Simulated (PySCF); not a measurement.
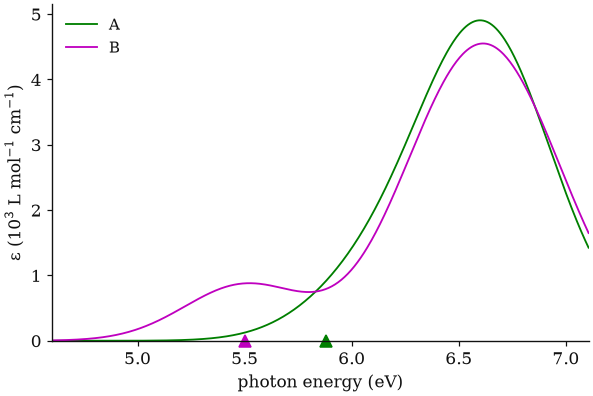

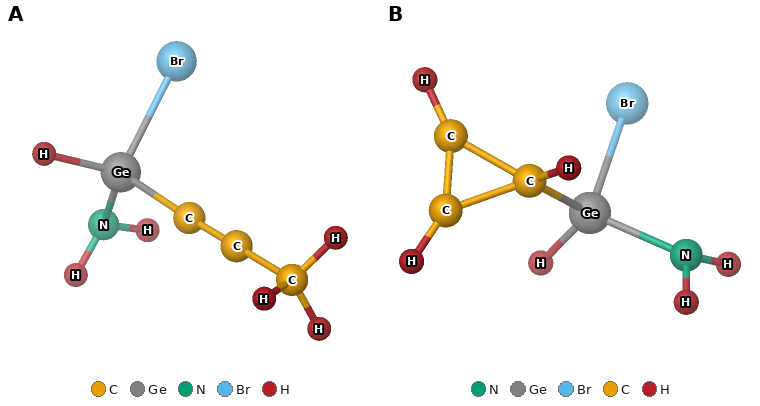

Related molecules: A is C₃H₆BrGeN, SMILES CC#[C][Ge@H]([NH2])[Br], singlet; B is C₃H₆BrGeN, SMILES [NH2][Ge@H]([Br])[CH]1C=C1, singlet. Vertical TDDFT absorption, CAM-B3LYP/def2-SVPD in PySCF 2.14.0, at a GFN2-xTB geometry (no frequency check); Gaussians of 1/e half-width 0.40 eV, triangles mark S1, and the range ends where the computed states of one molecule run out.

Question: How does the lowest singlet move?

Answer: A: 5.88 eV (f = 0.002, mixed, the largest part being HOMO → LUMO (33 %)); B: 5.50 eV (f = 0.021, mainly HOMO → LUMO (94 %)). From A to B it shifts 0.38 eV to the red.

Question: And the brightest state of each within the range drawn?

Answer: A: S5 at 6.54 eV, f = 0.06; B: S3 at 6.46 eV, f = 0.05.

Caveats, for all or some of the runs: core orbitals are frozen in the response; one conformer of a flexible molecule; spin-orbit coupling is left out, and with Br it can shift these levels and split any degenerate set; the tight-binding geometry is rougher than a DFT one and adds to the error.

Time and hardware: of two timed runs behind this (TDDFT CAM-B3LYP/def2-SVPD; inputs of 12 atoms), the shorter took 82 s of wall time and the longer 92 s, on one thread of Arm Neoverse N1. The hosts were shared with other jobs.
